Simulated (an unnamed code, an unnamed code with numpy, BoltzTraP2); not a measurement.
## MgPbO2 (invented, CuAu-ordered zincblende type): Seebeck coefficient, 300 K against p-type doping, fitted and tested on a withheld row

System: MgPbO2 (invented, CuAu-ordered zincblende type), 1 Mg, 1 Pb and 2 O in the cell, space group P-4m2. Cell as run: a = 3.567, b = 3.567, c = 5.275 Å, angles 90.0, 90.0, 90.0°, 4 atoms. From the study “Band extrema and thermoelectric coefficients of MgPbO2 (invented, CuAu-ordered zincblende type)”.

Method: DFT PBE, scalar-relativistic, plane waves, PAW (unnamed code). Settings shared by all rows: cutoff 420 eV. At 300 K and 1e18 cm⁻³ the electrons give a Lorenz number of 2.62e-8 V²/K², against 1.86e-8 for one parabolic band: non-parabolic or further bands raise it, and so does an edge that the interpolation resolves poorly, so the value is rough. The order of the valleys is fragile: by their volume potentials in PBE the M valley drops below the Z valley at a volume change of about -2.8 %, while the starting entry lies at -16.8 %, beyond that point. Semilocal functionals usually give gaps that are too small, and light masses that are too light along with them. Spin–orbit coupling is left out, which can shift and split bands of the heavier elements.

Boltzmann transport in rigid bands with a constant relaxation time, without phonon drag. Mean of the diagonal.

The table, with one value held back:

```
p-type doping (cm⁻³)  Seebeck coefficient, 300 K (μV/K)
            1.000e17                              681.4
            1.000e18                                  ?
            3.000e18                              389.3
            1.000e19                              288.0
            3.000e19                              199.9
            1.000e20                              116.2
            3.000e20                               61.7
            1.000e21                               28.2
```

Q: Fit the rows given and predict the Seebeck coefficient, 300 K at p-type doping = 1.000e18 cm⁻³.

**Law.** For a non-degenerate semiconductor the Seebeck coefficient moves by (k/e) ln 10 = 198 μV/K for each decade of carriers, a straight line in log10 n. Only rows with |S| over 200 μV/K (a picked bound, near the onset of degeneracy) and past any maximum of |S| are used. In symbols, S = c0 + c1 log10 n, with Seebeck coefficient, 300 K in μV/K.

**Fit.** Least squares on 3 rows: the means are 18.159 for log10 n and 452.9 for the value; the sums about the means are Sxx = 2.15169 and Sxy = -423.737. So c1 = Sxy/Sxx = -196.933 and c0 = 452.9 − c1 × 18.159 = 4029.

```
p-type doping (cm⁻³)  log10 n  computed     fit  computed − fit
            1.000e17       17     681.4  681.14            0.26
            3.000e18   18.477     389.3  390.27           -0.97
            1.000e19       19     288.0  287.27            0.73
```

The slope is -197 μV/K a decade, 99 % of the non-degenerate 198.

**Prediction.** At p-type doping = 1.000e18 cm⁻³, log10 n = 18, so the law predicts 484.21 μV/K. The computed value is 483.3 μV/K, 0.91 below the prediction (0.2 % of it). The row lies between fitted rows, so this is an interpolation.

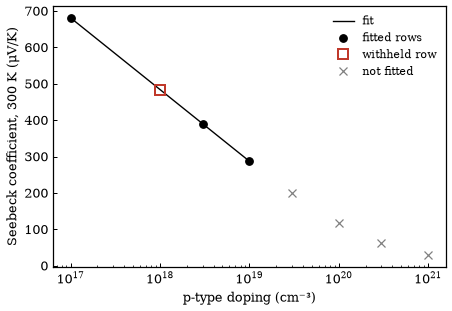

The rows, the fitted law and the withheld row.

Wall times in the study that this comes from, which may hold more runs than are used here (unnamed code, PBE, MgPbO2, 4 atoms, cutoff 420 eV), all on 2 threads of Arm Neoverse V2, shared host:

| run | k-mesh | dense mesh | runs | wall time |
| --- | --- | --- | --- | --- |
| SCF | 6×6×4 | – | 1 | 1.9 s |
| cell relaxation | 6×6×4 | – | 1 | 17 s |
| cell relaxation | 8×8×6 | – | 2 | 9.3 to 25 s each |
| SCF | 8×8×6 | – | 1 | 4.1 s |
| SCF, dense-mesh levels and bands, from a saved state | 8×8×6 | 16×16×12 | 1 | 30 s |
| SCF and states at listed k-points, from a saved state | 8×8×6 | – | 1 | 24 s |

[Launcher and loader lines and one remark on files are left out of these logs.]

[Logs are printed without paths, hosts, clocks, repeated set-up lines and the standing remarks that a program may print on its own settings, such as how far it seeks lower states.]

[Hosts, paths, dates, database ids (printed as entryN), source tags and the programs' standing remarks are cut or masked in the printed files.]
